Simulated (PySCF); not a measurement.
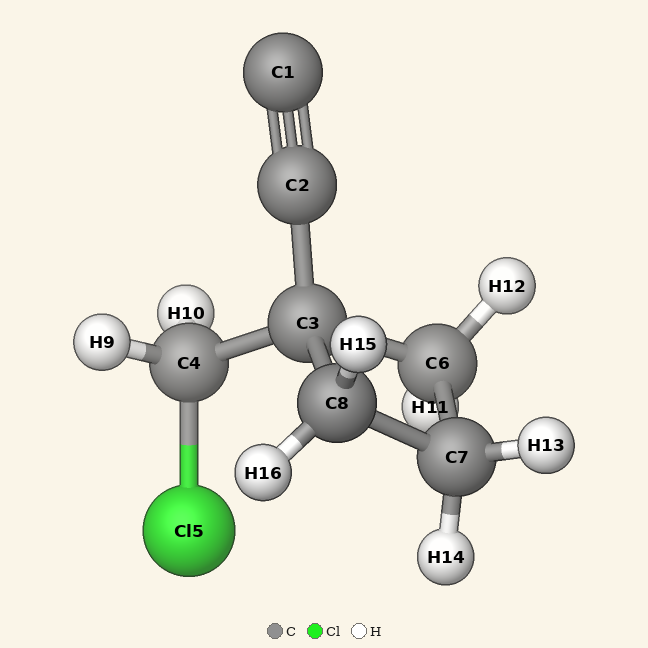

Charge 0, doublet. The geometry was computed by an optimisation with GFN2-xTB. No frequency run is at hand to confirm it as a minimum. Level of theory: UKS B3LYP, pcH-1 on C Cl H, non-relativistic (PySCF 2.14.0).

Give the isotropic hyperfine couplings (Fermi-contact term alone) of C1, C2, C3, C4, Cl5, C6, C7, C8, H9, H10, H11, H12, H13, H14, H15, H16.

```tsv
atom	isotope	a_iso (MHz)
C1	13C	993.2
C2	13C	170.5
C3	13C	7.7
C4	13C	−10.6
Cl5	35Cl	−0.4
C6	13C	−7.1
C7	13C	1.9
C8	13C	−7.2
H9	1H	0.4
H10	1H	0.4
H11	1H	1.1
H12	1H	1.8
H13	1H	1.0
H14	1H	1.5
H15	1H	1.8
H16	1H	0.9
```

Cost: the PySCF run behind this (16 atoms in its input) took 1.9 min of wall time on one thread of Arm Neoverse V1, with a peak memory of 0.96 GiB. The host was shared, so the time is rough.
